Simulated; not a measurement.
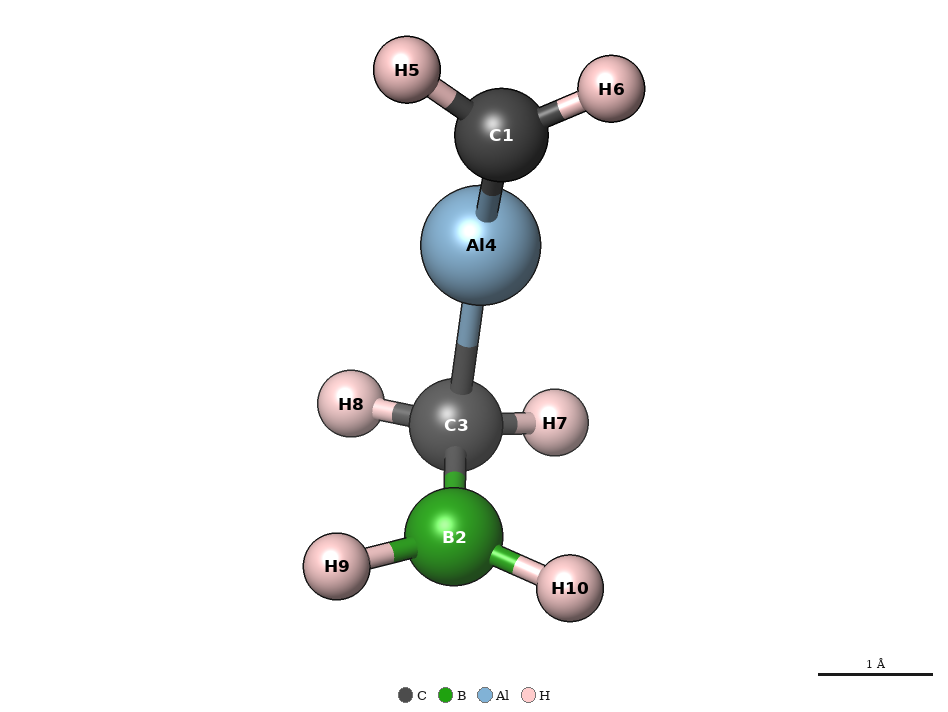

The atoms are numbered. Computed geometry: PBE0-D4/def2-TZVP optimisation. No frequency run is at hand to confirm it as a minimum.

Question: How are the neighbours of atom 2 arranged?

Answer: B2 has 3 neighbours (C3 at 1.52, H9 at 1.20, H10 at 1.20 Å); the arrangement is trigonal planar.

Question: How are the neighbours of atom 4 arranged?

Answer: Al4 has 2 neighbours (C1 at 1.80, C3 at 1.97 Å); the arrangement is bent.

Question: What is the dihedral angle B2–C3–Al4–C1?

Answer: 0° in size, that is syn (eclipsed).

Cost: the PBE0-D4/def2-TZVP run behind this (10 atoms in its input) took 74 s of wall time on 2 threads of Intel Xeon Platinum 8259CL. The host was shared, so the time is rough. The program was a development build.
